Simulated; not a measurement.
## Run report: Ru5Rh, single-point calculation (part 1 of 2)

System: Ru5Rh (slab, 6 atoms in the cell).
Method: DFT, r2SCAN, dispersion d3bj, plane waves, PAW, Ueff = 8 eV on Rh d, no spin polarisation.

Figures and captions count atoms from 1; the log counts them from 0 in places.

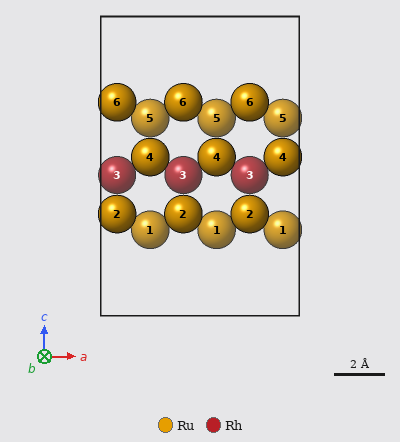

Figure 1. The structure as given in the input (spheres-only view of the 3 × 1 repeat of the cell, with the vacuum cut short, along the b axis; atoms are numbered from 1 in the order of the input). An atom can appear more than once, as a periodic image.

## Key numbers

- outcome: converged
- electrons treated: 97
- free energy: −35859.7631 eV
- Fermi energy: 4.329 eV
- largest force (length of the vector): 0.477 eV/Å
- hardware: 2 threads of Arm Neoverse V2, 24 GiB of memory available, shared host
- wall time: 80 s (CPU time 2.6 min)
- peak memory: 1.4 GiB

Settings chosen away from the usual ones: hamiltonian.dispersion = "d3bj", hamiltonian.hubbard = {"sites": [{"species": "Rh", "l": "d", "u_eff": 8.0}], "double_counting": "fll"}. Notes on the run: the exchange-correlation potential is rough where the density is thin; the dispersion correction has no parameters fitted for this combination and takes those fitted for r2SCAN with other terms.

## Input
```yaml
crystal:
  lattice:
    - [2.7033707468, 0.0, 0.0]
    - [0.0, 4.2640821151, 0.0]
    - [0.0, 0.0, 21.4628]
  atoms:
    - { symbol: Ru, position: [0.75, 0.75, 0.3788933613] }
    - { symbol: Ru, position: [0.25, 0.25, 0.4087990301] }
    - { symbol: Rh, position: [0.25, 0.75, 0.4829460471] }
    - { symbol: Ru, position: [0.75, 0.25, 0.5170539532] }
    - { symbol: Ru, position: [0.75, 0.75, 0.5912009697] }
    - { symbol: Ru, position: [0.25, 0.25, 0.6211066385] }
kpoints:
  mp_grid: { grid: [12, 8, 1] }
scf:
  occupations: { method: fermi_dirac, width: 0.08 }
hamiltonian:
  xc: r2scan
  pseudopotentials: { kind: paw }
  dispersion: d3bj
  hubbard: { sites: [{ species: Rh, l: d, u_eff: 8.0 }], double_counting: fll }
output:
  forces: true
  stress: true
  eigenvalues: true
  write_density: true
  write_potential: true
  elf: true
  volumetric_format: npy
efield:
  axis: 3
  amplitude: 0
  dipole_correction: true
```

Launched with:
```bash
dft run input.yaml --threads 2 --pin off --max-ram 4096MiB --backend cpu --events-out ev --progress --plain --runs-dir out
```

## The program's output
```
Warning: the engine holds no damping parameters fitted to this dispersion correction and functional, so the run takes those fitted to r2scan beside the three-body term, which d3bj leaves out (hamiltonian.dispersion, under Limitations)
Ru: projections on atomic orbitals take those of the free atom [Ar 3d10] 4s2 4p6 4d7 5s1, of charge +0.00 (hamiltonian.pseudopotentials.projection_atoms); the dataset's partial waves leave at most 8.1e-6 of an orbital's norm unspanned inside its sphere
Rh: projections on atomic orbitals take those of the free atom [Ar 3d10] 4s2 4p6 4d8 5s1, of charge +0.00 (hamiltonian.pseudopotentials.projection_atoms); the dataset's partial waves leave at most 8.9e-6 of an orbital's norm unspanned inside its sphere
Engine: dft, aarch64-unknown-linux-gnu
Pseudopotentials: kind: paw
Pseudopotential: Ru, paw, valence charge 16, recommended cutoff 500 eV (meta_gga), Ru.paw
Pseudopotential: Rh, paw, valence charge 17, recommended cutoff 500 eV (meta_gga), Rh.paw
Functional definition: r2SCAN
  parameter k0 = 0.174
  parameter k1 = 0.065
  parameter a1 = 4.9479
  exchange = r2scan_x(k0 = k0, k1 = k1, a1 = a1)
  correlation = r2scan_c
Crystal: 6 atoms, lattice volume = 247.410 Å³
Basis set: ecut = 500 eV, 6269 PW (Γ), exchange–correlation on 80×128×640 points (64 copies of the dense FFT grid, shifted against one another)
Bands: 59, of which v1, the nominal top of the filled ones, is band 49 counted from 1 (48 counted from 0)
Symmetry: 4 space group operations
Space group: Pmm2 (ITA 25), of the structure as read, at distance tolerance 6.3e-5 Å
k-points: 35 of 96
Non-local potential: Ru, projectors of the file, l = 0: 3, l = 1: 2, l = 2: 2, l = 3: 1
Non-local potential: Rh, projectors of the file, l = 0: 3, l = 1: 2, l = 2: 2, l = 3: 1
PAW form: soft (Blöchl's): semilocal exchange-correlation on the pseudo side does not see the compensation charge
PAW frozen core: Ru, regenerated for the run's functional (the file was generated under x = pbe(κ = 0.804, μ = 0.2195149727645171), c = pbe(β = 0.06672455060314922))
PAW frozen core: Rh, regenerated for the run's functional (the file was generated under x = pbe(κ = 0.804, μ = 0.2195149727645171), c = pbe(β = 0.06672455060314922))
PAW one-centre angular grid: Ru, 590 points (default); XC on 160 Gauss nodes
PAW one-centre angular grid: Rh, 590 points (default); XC on 160 Gauss nodes
Initial density: superposition of atomic densities (neutral atoms: chi_scale 0, normalization atom)
Initial wavefunctions: pseudopotential atomic-orbital guess
Functional: x = r2scan, c = r2scan; τ floored in thin density (d = 2e-4 eV/Å³)
SCF iter   1: F=—  HF=-35863.358012 eV  |F-HF|=—  |Δ(HF+E_count)|=         —  Δρ=6.90e-2  dr2=2.97e1  dr2_τ=7.26e-1  ethr=3.10e-3  p=-0.000 e·Å  D=-1.12e-6 V/Å  ΔV_dip=0.00 eV  dr2_dipole=1.95e-1  V_vac-E_F(+/−)=6.16/6.16 eV  ⟨swp⟩=9.0  Hψ=9083  notcnv=0  defer=2
efield: sawtooth ramp at fractional position 0.9500 (placed from the atoms, in the widest stretch of the axis that holds none; the zero of the levels goes with the place), width 0.1000; the density the first Hamiltonian is built on has a dipole p = -0.000 e·Å; the dipole correction subtracts the counter field D = -1.12e-6 V/Å, which shifts the + side's vacuum level by +0.00 eV against the − side's; the planar-averaged density in the ramp window peaks in size at 8.7e-6 e/Å³
preconditioner: auto → LDOS  [metal: Δε(μ)=0.009 eV  Ē_g=5.563 eV  σ=0.080 eV  W_gap=0.03  n_scr=42 (ndim 8)  ℏωp=16.5 eV  f_vac=0.598  D(μ)=7.56/eV (n_scr^D=48)  β→1.0]
SCF iter   2: F=—  HF=-35859.137715 eV  |F-HF|=—  |Δ(HF+E_count)|=    4.22e0  Δρ=3.15e-2  dr2=3.76e0  dr2_τ=4.59e-1  ethr=3.10e-3  p=0.023 e·Å  D=1.66e-2 V/Å  ΔV_dip=-0.36 eV  dr2_dipole=5.17e-1  V_vac-E_F(+/−)=5.27/5.63 eV  ⟨swp⟩=3.2  Hψ=4572  notcnv=0  defer=9
SCF iter   3: F=—  HF=-35859.705189 eV  |F-HF|=—  |Δ(HF+E_count)|=   5.67e-1  Δρ=1.89e-2  dr2=9.73e-1  dr2_τ=1.42e-1  ethr=3.10e-3  p=0.017 e·Å  D=1.25e-2 V/Å  ΔV_dip=-0.27 eV  dr2_dipole=9.95e-3  V_vac-E_F(+/−)=5.19/5.45 eV  ⟨swp⟩=2.7  Hψ=4031  notcnv=0  defer=9
SCF iter   4: F=—  HF=-35859.734592 eV  |F-HF|=—  |Δ(HF+E_count)|=   2.94e-2  Δρ=9.95e-3  dr2=6.63e-1  dr2_τ=3.45e-2  ethr=1.00e-3  p=0.012 e·Å  D=8.96e-3 V/Å  ΔV_dip=-0.19 eV  dr2_dipole=6.93e-2  V_vac-E_F(+/−)=5.06/5.25 eV  ⟨swp⟩=2.3  Hψ=3681  notcnv=0  defer=9
SCF iter   5: F=—  HF=-35859.764059 eV  |F-HF|=—  |Δ(HF+E_count)|=   2.95e-2  Δρ=5.36e-3  dr2=1.76e-1  dr2_τ=4.83e-3  ethr=6.84e-4  p=0.010 e·Å  D=7.10e-3 V/Å  ΔV_dip=-0.15 eV  dr2_dipole=1.04e-2  V_vac-E_F(+/−)=4.99/5.15 eV  ⟨swp⟩=2.0  Hψ=2401  notcnv=0  defer=9
SCF iter   6: F=—  HF=-35859.767386 eV  |F-HF|=—  |Δ(HF+E_count)|=   3.33e-3  Δρ=3.90e-3  dr2=9.01e-2  dr2_τ=2.55e-3  ethr=1.81e-4  p=0.007 e·Å  D=4.96e-3 V/Å  ΔV_dip=-0.11 eV  dr2_dipole=4.95e-3  V_vac-E_F(+/−)=4.91/5.02 eV  ⟨swp⟩=2.1  Hψ=3158  notcnv=0  defer=9
SCF iter   7: F=—  HF=-35859.762936 eV  |F-HF|=—  |Δ(HF+E_count)|=   4.45e-3  Δρ=2.57e-3  dr2=4.32e-2  dr2_τ=1.45e-3  ethr=9.29e-5  p=0.003 e·Å  D=2.25e-3 V/Å  ΔV_dip=-0.05 eV  dr2_dipole=8.31e-3  V_vac-E_F(+/−)=4.87/4.92 eV  ⟨swp⟩=1.9  Hψ=2760  notcnv=0  defer=9
SCF iter   8: F=—  HF=-35859.762582 eV  |F-HF|=—  |Δ(HF+E_count)|=   3.54e-4  Δρ=1.57e-3  dr2=5.56e-3  dr2_τ=3.74e-4  ethr=4.46e-5  p=0.002 e·Å  D=1.48e-3 V/Å  ΔV_dip=-0.03 eV  dr2_dipole=2.97e-5  V_vac-E_F(+/−)=4.87/4.90 eV  ⟨swp⟩=1.4  Hψ=2254  notcnv=0  defer=9
SCF iter   9: F=—  HF=-35859.762931 eV  |F-HF|=—  |Δ(HF+E_count)|=   3.49e-4  Δρ=7.64e-4  dr2=2.45e-3  dr2_τ=1.34e-4  ethr=5.74e-6  p=0.001 e·Å  D=5.58e-4 V/Å  ΔV_dip=-0.01 eV  dr2_dipole=5.40e-4  V_vac-E_F(+/−)=4.88/4.89 eV  ⟨swp⟩=2.2  Hψ=3096  notcnv=0  defer=9
SCF iter  10: F=—  HF=-35859.763090 eV  |F-HF|=—  |Δ(HF+E_count)|=   1.59e-4  Δρ=3.86e-4  dr2=1.15e-3  dr2_τ=3.05e-5  ethr=2.53e-6  p=0.001 e·Å  D=5.21e-4 V/Å  ΔV_dip=-0.01 eV  dr2_dipole=3.47e-4  V_vac-E_F(+/−)=4.89/4.90 eV  ⟨swp⟩=1.7  Hψ=2255  notcnv=0  defer=9
SCF iter  11: F=—  HF=-35859.763140 eV  |F-HF|=—  |Δ(HF+E_count)|=   5.08e-5  Δρ=2.09e-4  dr2=1.14e-4  dr2_τ=5.49e-6  ethr=1.18e-6  p=0.001 e·Å  D=5.39e-4 V/Å  ΔV_dip=-0.01 eV  dr2_dipole=6.11e-6  V_vac-E_F(+/−)=4.89/4.91 eV  ⟨swp⟩=1.9  Hψ=2500  notcnv=0  defer=9
SCF iter  12: F=—  HF=-35859.763150 eV  |F-HF|=—  |Δ(HF+E_count)|=   9.59e-6  Δρ=1.39e-4  dr2=8.53e-5  dr2_τ=6.01e-6  ethr=1.17e-7  p=0.001 e·Å  D=6.65e-4 V/Å  ΔV_dip=-0.01 eV  dr2_dipole=1.11e-5  V_vac-E_F(+/−)=4.90/4.91 eV  ⟨swp⟩=2.0  Hψ=3058  notcnv=0  defer=9
SCF iter  13: F=—  HF=-35859.763144 eV  |F-HF|=—  |Δ(HF+E_count)|=   5.83e-6  Δρ=7.04e-5  dr2=1.70e-5  dr2_τ=9.27e-7  ethr=8.79e-8  p=0.001 e·Å  D=7.39e-4 V/Å  ΔV_dip=-0.02 eV  dr2_dipole=3.55e-6  V_vac-E_F(+/−)=4.90/4.91 eV  ⟨swp⟩=1.2  Hψ=2066  notcnv=0  defer=9
SCF iter  14: F=—  HF=-35859.763149 eV  |F-HF|=—  |Δ(HF+E_count)|=   4.55e-6  Δρ=3.91e-5  dr2=6.73e-6  dr2_τ=2.89e-7  ethr=1.76e-8  p=0.001 e·Å  D=8.22e-4 V/Å  ΔV_dip=-0.02 eV  dr2_dipole=1.21e-6  V_vac-E_F(+/−)=4.90/4.91 eV  ⟨swp⟩=2.2  Hψ=2942  notcnv=0  defer=9
SCF iter  15: F=—  HF=-35859.763150 eV  |F-HF|=—  |Δ(HF+E_count)|=   9.67e-7  Δρ=2.41e-5  dr2=2.20e-6  dr2_τ=1.32e-7  ethr=6.94e-9  p=0.001 e·Å  D=8.66e-4 V/Å  ΔV_dip=-0.02 eV  dr2_dipole=1.42e-7  V_vac-E_F(+/−)=4.90/4.92 eV  ⟨swp⟩=1.8  Hψ=2474  notcnv=0  defer=9
SCF iter  16: F=—  HF=-35859.763150 eV  |F-HF|=—  |Δ(HF+E_count)|=   8.01e-8  Δρ=1.02e-5  dr2=3.02e-7  dr2_τ=2.70e-8  ethr=2.26e-9  p=0.001 e·Å  D=8.76e-4 V/Å  ΔV_dip=-0.02 eV  dr2_dipole=3.09e-8  V_vac-E_F(+/−)=4.90/4.92 eV  ⟨swp⟩=1.8  Hψ=2458  notcnv=0  defer=9
SCF iter  17: F=—  HF=-35859.763150 eV  |F-HF|=—  |Δ(HF+E_count)|=   9.13e-8  Δρ=5.68e-6  dr2=1.09e-7  dr2_τ=7.51e-9  ethr=1.03e-10  p=0.001 e·Å  D=8.83e-4 V/Å  ΔV_dip=-0.02 eV  dr2_dipole=3.56e-9  V_vac-E_F(+/−)=4.90/4.92 eV  ⟨swp⟩=16.5  Hψ=18078  notcnv=0
SCF iter  18: F=-35859.763150 eV  HF=-35859.763150 eV  |F-HF|=5.19e-8  |Δ(HF+E_count)|=   1.04e-8  Δρ=4.23e-6  dr2=8.17e-8  dr2_τ=6.90e-9  ethr=1.03e-10  p=0.001 e·Å  D=8.84e-4 V/Å  ΔV_dip=-0.02 eV  dr2_dipole=5.29e-10  V_vac-E_F(+/−)=4.90/4.92 eV  ⟨swp⟩=11.5  Hψ=15261  notcnv=0
SCF 1 converged in 18 iterations: F = -35859.763150 eV  dr2 = 8.17e-8
  greatest PAW one-centre occupation: 1.002 electrons in one spin orbital (limit 2), on the Rh atom at site 2 (counted from 0), in its partial waves of l = 1
```

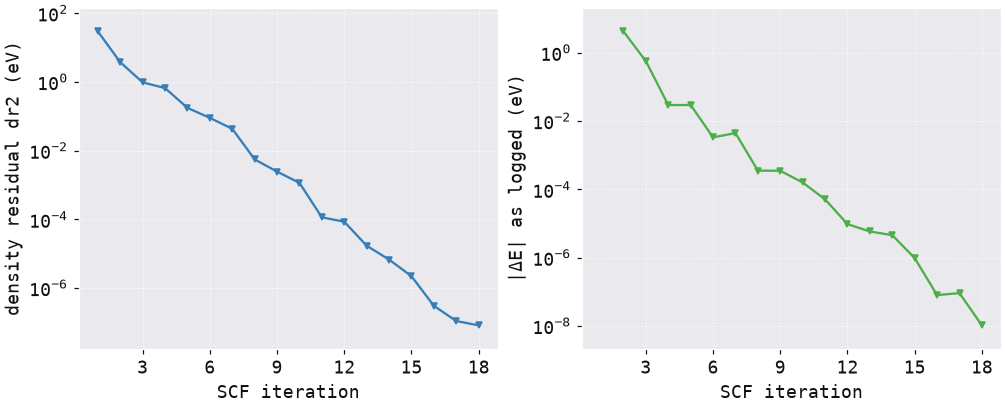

Figure 2. Convergence of the self-consistent field: density residual dr2 and size of the energy change against the SCF iteration. The residual falls at every step.

```
WARN: The output density's exchange-correlation potential varies sharply where the density is thin. Do not read a vacuum level from v_tot or v_xc, or from such a field of the output density. On a cell that repeats whose density bears no net charge and no dipole along the vacuum's axis use v_es (v_loc + v_h of the components); under efield.dipole_correction with no amplitude use v_es + v_field, which holds any external_charges[].barrier, or the levels of the report's work_function block, which leave it out; under a non-zero efield.amplitude the vacuum is tilted and has no level; on a cell that repeats and bears such a dipole with no correction it is tilted too, and efield.dipole_correction with no amplitude gives each side of its ramp a level where efield: is served; in a cell that repeats whose density bears a net charge (total_charge, or a fill off its count) it is curved and has none; of a slab under crystal.periodic whose density bears no net charge use v_es, which has a level on each side, short of where the two are joined; of another it falls or rises all the way out and has none; of a slab beside external_charges read slab_vacuum_level instead, which it has where they leave it neutral. The grid or the basis barely resolves most such structure, and the values can differ between equally converged runs; as a rule a tighter scf.convergence.dr2_threshold does not remove it. Where the density itself ripples (under the LDA too) a higher basis.ecutwfc lessens it. The files hold the spikes' plane waves up to the density's cutoff. Files: v_tot_of_output_density and the like, and their columns of v_z.tsv (output.write_potential); v_xc_of_output_density and the like, and their columns of v_comp_z.tsv (output.write_potential_components). Measured: with its Gaussian average of σ = 0.25 Å subtracted twice, the exchange-correlation potential is over 0.1 eV at 1294 of the grid points where the equally averaged density (valence and model cores) is under 1e-3 e/Å³, and 0.527 eV at the most among them, at an averaged density of 7.6e-9 e/Å³. The input density's (outcome.potential() and, of a run that writes arrays, v_tot and v_xc) is over 0.1 eV, so measured, at 622 points of its own thin density, 0.775 eV at the most. See output.write_potential in the manual, Limitations
SCF converged after 18 iterations
Free energy (F): -35859.763150 eV
Harris-Foulkes:  -35859.763150 eV  (|F-HF|=5.19e-8)
Internal energy: -35859.586115 eV  (E = F + TS)
E sigma→0 (E₀):  -35859.674632 eV
Entropy (-TS):   -0.177035 eV (-29.506 meV/atom)
Fermi energy:    4.329497 eV
Dipole field:    D = 0.000856 V/Å  (p = 0.001171 e·Å, saw-weighted, corrected)
Work function:   Φ+ = 4.8965 eV   Φ− = 4.9149 eV
Levels:          The Fermi level and band energies are counted from a zero that moves with the ramp; work functions are not
```
